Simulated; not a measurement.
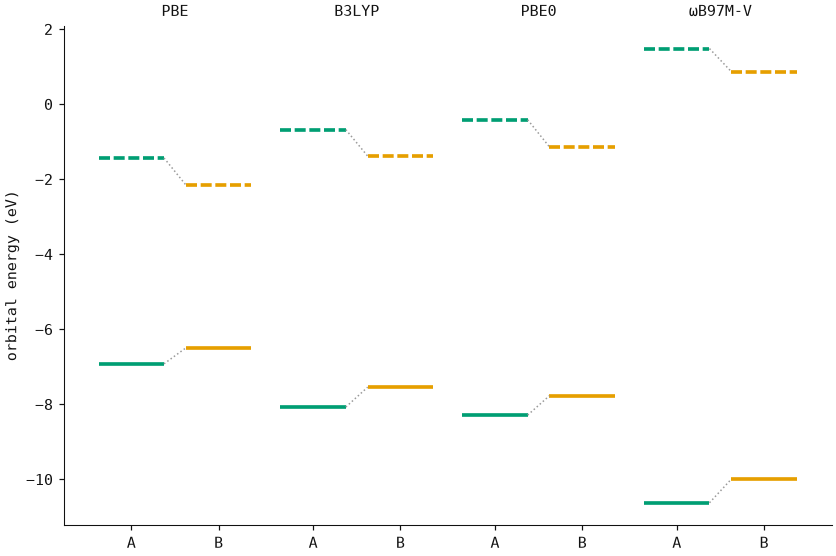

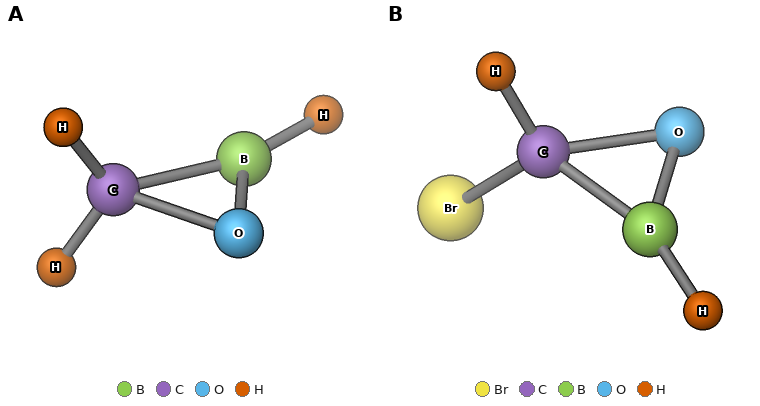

One change: A, CH₃BO (SMILES B1CO1), becomes B, CH₂BBrO (SMILES Br[C@H]1BO1). H on C is replaced by Br. HOMO (solid) and LUMO (dashed) computed in def2-TZVPP at PBE0-D4/def2-TZVP geometries, both minima by their frequencies, gas phase. Empty levels above zero depend strongly on the basis.

### What does the change do to HOMO and LUMO?

PBE: the HOMO rises by 0.42 eV, the LUMO falls by 0.72 eV, and the separation goes from 5.49 to 4.34 eV. B3LYP: the HOMO rises by 0.53 eV, the LUMO falls by 0.71 eV, and the separation goes from 7.39 to 6.16 eV. PBE0: the HOMO rises by 0.52 eV, the LUMO falls by 0.72 eV, and the separation goes from 7.87 to 6.63 eV. ωB97M-V: the HOMO rises by 0.63 eV, the LUMO falls by 0.61 eV, and the separation goes from 12.11 to 10.86 eV.

### Do the functionals agree on the effect?

They agree on the direction for both levels; the HOMO shift lies between 0.42 and 0.63 eV and the LUMO shift between −0.72 and −0.61 eV, while the separations themselves differ by up to 6.6 eV between functionals.
